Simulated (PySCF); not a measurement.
**Geometry relaxation of CH₇OSi₂**

CH₇OSi₂, multiplicity 2, computed with PBE0-D3(BJ)/def2-SVP geometry optimisation, gas phase (PySCF 2.14.0).

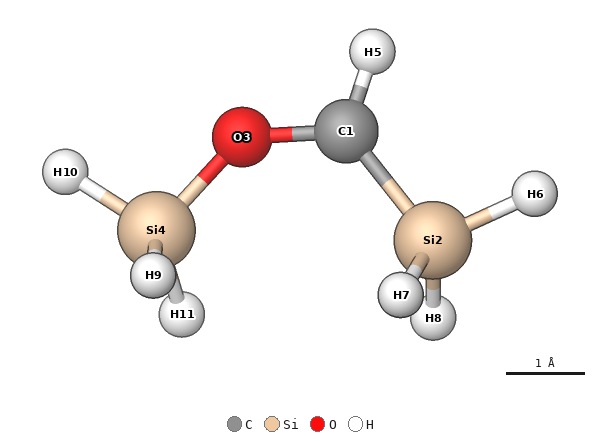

Figure 1. The starting structure (ball-and-stick view, seen at a tilt; atoms are numbered from 1 in the order of the input).

### Summary

```tsv
quantity	value
outcome	converged
total energy	−695.833422 hartree
⟨S²⟩	0.754
dipole moment	0.65 D
point group	C1
hardware	1 CPU thread, shared host
wall time	77 s
peak memory	0.54 GiB
```

### Input file
```
{"job": {"xc": "PBE0", "basis": "def2-SVP", "d3": "d3bj", "grid": 2, "kind": "geom", "shake": 0.01}, "charge": 0, "multiplicity": 2}
C     -0.129433    -0.759121    -0.948233
Si     0.152348    -1.612826     0.643250
O     -0.251151     0.582873    -1.123099
Si    -0.040807     1.881300    -0.143927
H     -0.310025    -1.269734    -1.895526
H      0.235275    -3.020647     0.297555
H      1.414546    -1.147846     1.270886
H     -0.906465    -1.371612     1.611786
H      1.277958     1.954039     0.431879
H     -0.365804     2.916956    -1.105748
H     -1.043755     1.818118     0.971478
```

The first line tells a small driver script what to run in PySCF; the rest is the geometry in Å.

Launch command:
```bash
OMP_NUM_THREADS=1 python <driver script> task.json out
```

### Log
```
step   0  E = -695.82618668  max force = 0.029169
step   1  E = -695.83263872  max force = 0.006885
step   2  E = -695.83287297  max force = 0.003719
step   3  E = -695.83297577  max force = 0.002254
step   4  E = -695.83306998  max force = 0.001272
step   5  E = -695.83317524  max force = 0.000600
step   6  E = -695.83277136  max force = 0.003517
step   7  E = -695.83331186  max force = 0.001492
step   8  E = -695.83336061  max force = 0.001033
step   9  E = -695.83341049  max force = 0.000547
step  10  E = -695.83342205  max force = 0.000405
optimisation converged
```

### Trajectory as extended XYZ (Å, eV, eV/Å), 10 of the 11 frames kept, from step=0 to step=10
```
11
Properties=species:S:1:pos:R:3:forces:R:3 step=0 energy=-18934.39497
C    -0.1294   -0.7591   -0.9482   -0.2397   0.8976  -0.5710
Si    0.1524   -1.6128    0.6432    0.4614   0.2562  -0.1582
O    -0.2511    0.5829   -1.1231    0.1143  -1.5000  -0.5736
Si   -0.0408    1.8813   -0.1439   -1.1517   0.2088   0.4933
H    -0.3100   -1.2697   -1.8955    0.0166  -0.3036  -0.0694
H     0.2353   -3.0206    0.2976    0.0624  -0.8208  -0.0473
H     1.4145   -1.1479    1.2709    0.2579   0.0512   0.1760
H    -0.9065   -1.3716    1.6118   -0.6337   0.0984   0.5875
H     1.2780    1.9540    0.4319    1.0049   0.1091   0.3209
H    -0.3658    2.9170   -1.1058    0.0117   0.8958  -0.1549
H    -1.0438    1.8181    0.9715    0.0958   0.1073  -0.0033
11
Properties=species:S:1:pos:R:3:forces:R:3 step=1 energy=-18934.57054
C    -0.1547   -0.7572   -0.9288   -0.0057  -0.0258  -0.1228
Si    0.1505   -1.5980    0.6911    0.0261  -0.0366   0.1696
O    -0.2578    0.5674   -1.1478   -0.0438   0.3540   0.0047
Si   -0.0828    1.9142   -0.1465    0.1373  -0.1854  -0.1560
H    -0.2997   -1.3370   -1.8504    0.0052   0.0207   0.0340
H     0.2480   -3.0606    0.4135    0.0079  -0.0061  -0.0189
H     1.4147   -1.1266    1.3505   -0.0232   0.0060  -0.0133
H    -0.9516   -1.3644    1.6822   -0.0023   0.0123   0.0136
H     1.3141    1.9758    0.3715    0.0158  -0.0307   0.0692
H    -0.3373    3.1136   -0.9881   -0.0728  -0.0898  -0.0391
H    -1.0467    1.8465    0.9859   -0.0445  -0.0185   0.0590
11
Properties=species:S:1:pos:R:3:forces:R:3 step=2 energy=-18934.57691
C    -0.1578   -0.7594   -0.9622    0.0446  -0.0291   0.1798
Si    0.1427   -1.5570    0.6872   -0.0163  -0.1285   0.0252
O    -0.2591    0.5680   -1.1695   -0.0432   0.1376  -0.1912
Si   -0.0689    1.8768   -0.1328    0.0410  -0.0234  -0.0301
H    -0.2987   -1.3472   -1.8780   -0.0062   0.0547  -0.0049
H     0.2529   -3.0256    0.4456    0.0089  -0.0072   0.0120
H     1.3993   -1.0573    1.3373   -0.0062   0.0158  -0.0117
H    -0.9648   -1.3020    1.6679    0.0043   0.0054  -0.0094
H     1.3309    1.9248    0.3845   -0.0158  -0.0123   0.0239
H    -0.3517    3.0818   -0.9536   -0.0273  -0.0114  -0.0051
H    -1.0279    1.7710    1.0068    0.0160  -0.0016   0.0115
11
Properties=species:S:1:pos:R:3:forces:R:3 step=3 energy=-18934.57971
C    -0.1528   -0.7418   -0.9441    0.0193  -0.0515   0.0301
Si    0.1341   -1.5736    0.6980   -0.0421   0.0733  -0.0383
O    -0.2605    0.5832   -1.1779    0.0105  -0.1143  -0.0705
Si   -0.0585    1.8876   -0.1463   -0.0350   0.0736   0.1159
H    -0.2844   -1.3243   -1.8629   -0.0074  -0.0604  -0.0131
H     0.2581   -3.0377    0.4326   -0.0017   0.0232  -0.0126
H     1.3799   -1.0725    1.3645    0.0149   0.0040   0.0090
H    -0.9831   -1.3381    1.6727    0.0048  -0.0169  -0.0106
H     1.3472    1.9480    0.3563   -0.0248   0.0064  -0.0154
H    -0.3866    3.0753   -0.9727    0.0157   0.0500   0.0215
H    -0.9967    1.7679    1.0130    0.0457   0.0124  -0.0159
11
Properties=species:S:1:pos:R:3:forces:R:3 step=4 energy=-18934.58227
C    -0.1515   -0.7475   -0.9503    0.0193  -0.0082   0.0288
Si    0.1276   -1.5648    0.6973   -0.0207   0.0265  -0.0107
O    -0.2639    0.5778   -1.1831   -0.0036  -0.0447  -0.0654
Si   -0.0566    1.8814   -0.1462   -0.0005   0.0293   0.0555
H    -0.2757   -1.3364   -1.8672   -0.0081  -0.0125  -0.0006
H     0.2657   -3.0281    0.4389    0.0028   0.0041  -0.0048
H     1.3647   -1.0501    1.3717    0.0010   0.0043   0.0035
H    -0.9999   -1.3356    1.6605   -0.0010  -0.0118  -0.0017
H     1.3548    1.9438    0.3361   -0.0015   0.0056  -0.0117
H    -0.3966    3.0813   -0.9520    0.0043   0.0083   0.0063
H    -0.9718    1.7519    1.0275    0.0081  -0.0010   0.0009
11
Properties=species:S:1:pos:R:3:forces:R:3 step=6 energy=-18934.57415
C    -0.1203   -0.7485   -0.9673   -0.0109   0.1248  -0.1083
Si   -0.0036   -1.5069    0.7203    0.0954  -0.0761   0.0839
O    -0.3275    0.5650   -1.2305    0.0505   0.0878   0.1808
Si    0.0274    1.8355   -0.1684    0.0172  -0.0487  -0.1544
H    -0.1079   -1.3687   -1.8743   -0.0443   0.0835   0.0227
H     0.4124   -2.9217    0.5027    0.0127  -0.0505   0.0286
H     1.0132   -0.7964    1.5676   -0.0196  -0.0531  -0.0189
H    -1.2902   -1.4878    1.4875   -0.0327   0.0189   0.0170
H     1.5006    2.0422   -0.1059    0.0535   0.0072  -0.0247
H    -0.6499    3.0462   -0.7027   -0.0157  -0.0688  -0.0379
H    -0.4575    1.5147    1.2041   -0.1060  -0.0249   0.0111
11
Properties=species:S:1:pos:R:3:forces:R:3 step=7 energy=-18934.58886
C    -0.1324   -0.7492   -0.9645    0.0097   0.0767  -0.0476
Si    0.0510   -1.5269    0.7111    0.0240  -0.0425   0.0377
O    -0.2982    0.5700   -1.2168    0.0138   0.0455   0.0753
Si   -0.0072    1.8520   -0.1583    0.0361  -0.0353  -0.0724
H    -0.1774   -1.3598   -1.8760   -0.0284   0.0476   0.0150
H     0.3500   -2.9683    0.4724    0.0129  -0.0263   0.0159
H     1.1676   -0.8953    1.4910   -0.0185  -0.0018  -0.0079
H    -1.1781   -1.4142    1.5620   -0.0165  -0.0019   0.0105
H     1.4572    1.9930    0.0813    0.0300   0.0082  -0.0175
H    -0.5521    3.0669   -0.8176   -0.0124  -0.0412  -0.0186
H    -0.6837    1.6054    1.1485   -0.0507  -0.0292   0.0097
11
Properties=species:S:1:pos:R:3:forces:R:3 step=8 energy=-18934.59018
C    -0.1325   -0.7471   -0.9614    0.0120   0.0456  -0.0300
Si    0.0568   -1.5330    0.7112    0.0076  -0.0287   0.0192
O    -0.2931    0.5723   -1.2117    0.0152   0.0310   0.0531
Si   -0.0087    1.8573   -0.1578    0.0197  -0.0275  -0.0492
H    -0.1880   -1.3541   -1.8742   -0.0238   0.0270   0.0099
H     0.3448   -2.9767    0.4684    0.0092  -0.0134   0.0104
H     1.1818   -0.9121    1.4865   -0.0122   0.0052  -0.0038
H    -1.1667   -1.4139    1.5703   -0.0089  -0.0042   0.0050
H     1.4540    1.9969    0.0972    0.0149   0.0056  -0.0101
H    -0.5439    3.0663   -0.8348   -0.0081  -0.0230  -0.0104
H    -0.7078    1.6180    1.1394   -0.0256  -0.0175   0.0060
11
Properties=species:S:1:pos:R:3:forces:R:3 step=9 energy=-18934.59154
C    -0.1263   -0.7424   -0.9572    0.0092  -0.0141  -0.0052
Si    0.0435   -1.5376    0.7160   -0.0048  -0.0050  -0.0066
O    -0.2924    0.5754   -1.2065    0.0276   0.0105   0.0282
Si    0.0064    1.8612   -0.1614   -0.0212  -0.0127  -0.0192
H    -0.1829   -1.3456   -1.8716   -0.0191  -0.0081  -0.0030
H     0.3656   -2.9754    0.4749    0.0015   0.0077   0.0012
H     1.1401   -0.8983    1.5151   -0.0003   0.0072   0.0011
H    -1.1989   -1.4484    1.5529    0.0024  -0.0033  -0.0050
H     1.4748    2.0296    0.0439   -0.0087  -0.0012   0.0067
H    -0.5758    3.0548   -0.8252    0.0007   0.0091   0.0034
H    -0.6573    1.6006    1.1521    0.0127   0.0099  -0.0014
11
Properties=species:S:1:pos:R:3:forces:R:3 step=10 energy=-18934.59185
C    -0.1265   -0.7439   -0.9564    0.0063  -0.0152  -0.0009
Si    0.0469   -1.5412    0.7154   -0.0039   0.0028  -0.0054
O    -0.2886    0.5747   -1.2029    0.0208   0.0026   0.0112
Si    0.0048    1.8637   -0.1615   -0.0160  -0.0045  -0.0091
H    -0.1925   -1.3458   -1.8711   -0.0153  -0.0059  -0.0021
H     0.3664   -2.9793    0.4741    0.0020   0.0055  -0.0006
H     1.1461   -0.9027    1.5117   -0.0010   0.0074   0.0006
H    -1.1932   -1.4501    1.5554    0.0008  -0.0045  -0.0031
H     1.4717    2.0307    0.0544   -0.0046  -0.0013   0.0057
H    -0.5696    3.0560   -0.8346    0.0004   0.0065   0.0028
H    -0.6686    1.6116    1.1485    0.0105   0.0066   0.0009
```

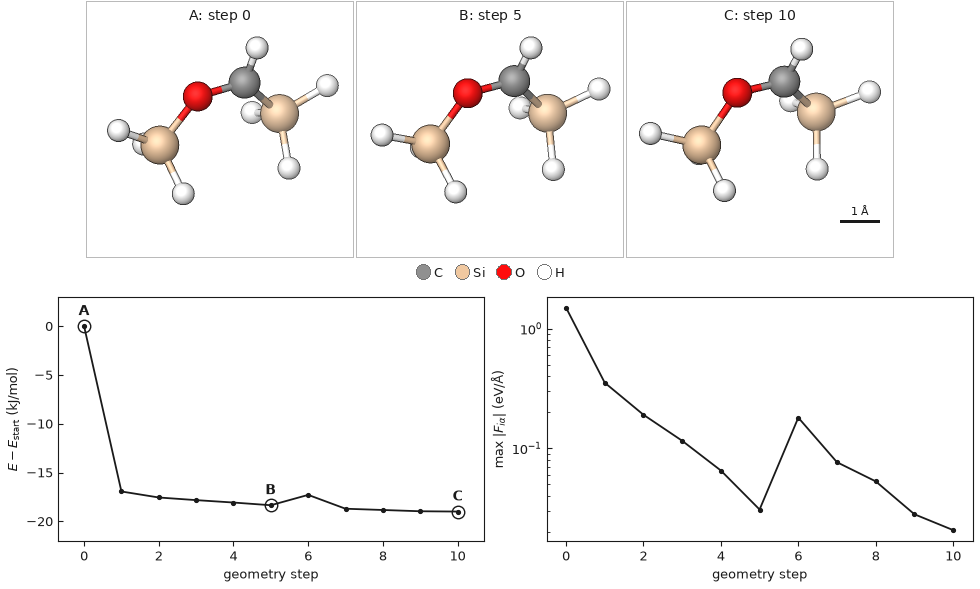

Figure 2. Frames of the relaxation (ball-and-stick view, seen at a tilt) above the curves, on which the letters mark them (steps are counted from 0).

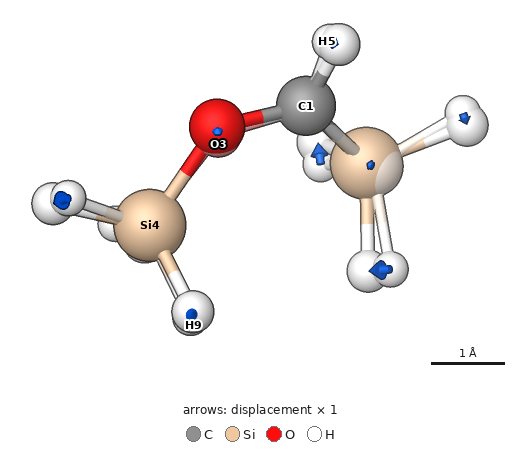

Figure 3. Start (faint) and end (solid) with the displacements as blue arrows, at true length (ball-and-stick view, seen at a tilt). The two geometries are laid on each other by the best rigid fit. The energy falls by 19.0 kJ/mol in 10 geometry steps. The largest force component goes from 1.5 to 0.021 eV/Å. The atom that moves furthest after the best rigid fit is H11 (0.47 Å). Largest moves by element: H 0.47 Å, O 0.12 Å, Si 0.11 Å, C 0.06 Å. Distances before and after: Si4–H9 1.441 → 1.492 Å, Si2–H8 1.455 → 1.501 Å, O3–Si4 1.640 → 1.683 Å, Si2–H6 1.452 → 1.493 Å. Among the angles that change: O3–Si4–H10 98.1° → 105.5°, C1–O3–Si4 133.9° → 127.8°, H9–Si4–H10 115.7° → 110.9°. (Atoms are counted from 1 in the order of the input.)

Hardware used: one thread of Arm Neoverse V1. The machine was shared with other jobs.
